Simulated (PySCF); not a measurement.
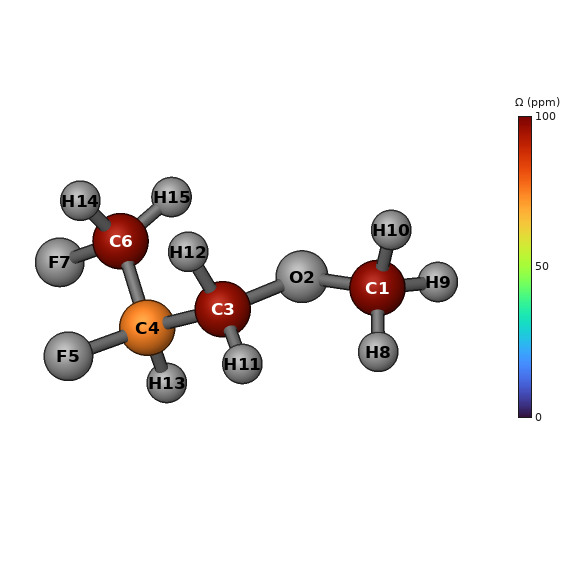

The C atoms are coloured by the span of their shielding tensor. Geometry: a frame of a GFN2-xTB molecular-dynamics simulation, not a minimum. Method: GIAO PBE0/pcSseg-1 NMR shielding, non-relativistic, gas phase (PySCF 2.14.0). Principal shieldings σ11 ≤ σ22 ≤ σ33, span Ω = σ33 − σ11, skew κ = 3(σiso − σ22)/Ω.

Give the shielding tensors of the C atoms.

```json
{"atom": "C1", "σ11": "89.2", "σ22": "97.1", "σ33": "185.9", "σiso": "124.1", "Ω": "96.7", "κ": "0.84"}
{"atom": "C3", "σ11": "69.5", "σ22": "87.4", "σ33": "165.1", "σiso": "107.3", "Ω": "95.6", "κ": "0.63"}
{"atom": "C4", "σ11": "64.5", "σ22": "78.5", "σ33": "139.0", "σiso": "94.0", "Ω": "74.4", "κ": "0.62"}
{"atom": "C6", "σ11": "56.5", "σ22": "66.6", "σ33": "152.3", "σiso": "91.8", "Ω": "95.8", "κ": "0.79"}
```

Shieldings and span in ppm.

The PBE0/pcSseg-1 NMR shielding run behind this (15 atoms in its input) needed 16 s of wall time on one thread of AMD EPYC 7R43, with a peak memory of 0.81 GiB. The host was shared with other jobs, which can slow a run.
